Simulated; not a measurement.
# Band structure of 2H-WSTe monolayer

2H-WSTe monolayer; a = 3.330 Å in the plane. The plot shows bands calculated with the PBE functional (a plane-wave cutoff of 420 eV and 18 × 18 × 1 k-points). Zero is the top of the valence band.

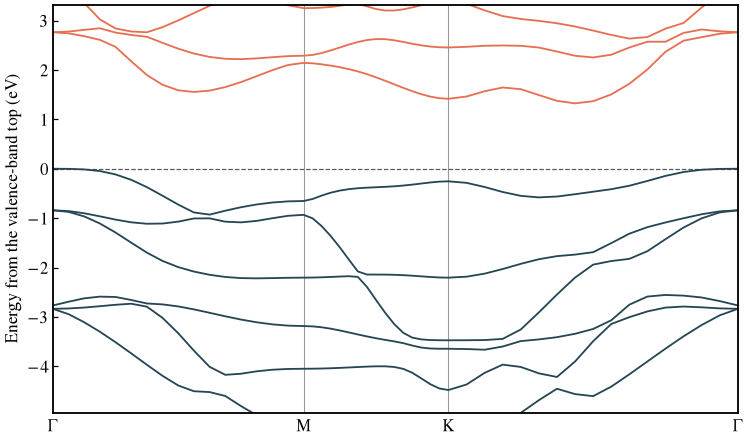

**Where on the path does the valence band peak?** At Γ.

**Where does the lowest empty state lie?** Between K and Γ (about 44 % of the way from K).

**Is the gap on this path direct, and how large is it?** Indirect, 1.32 eV; the smallest vertical gap is 1.67 eV.

PBE as a rule gives too small a gap, so the measured one is probably larger. Spin–orbit coupling is left out.

Run time: 10 s on 2 threads of Intel Xeon Platinum 8488C (Sapphire Rapids), shared host (SCF, bands and DOS, PBE-D3(BJ), TeWS, 3 atoms, k-mesh 18×18×1, cutoff 420 eV).
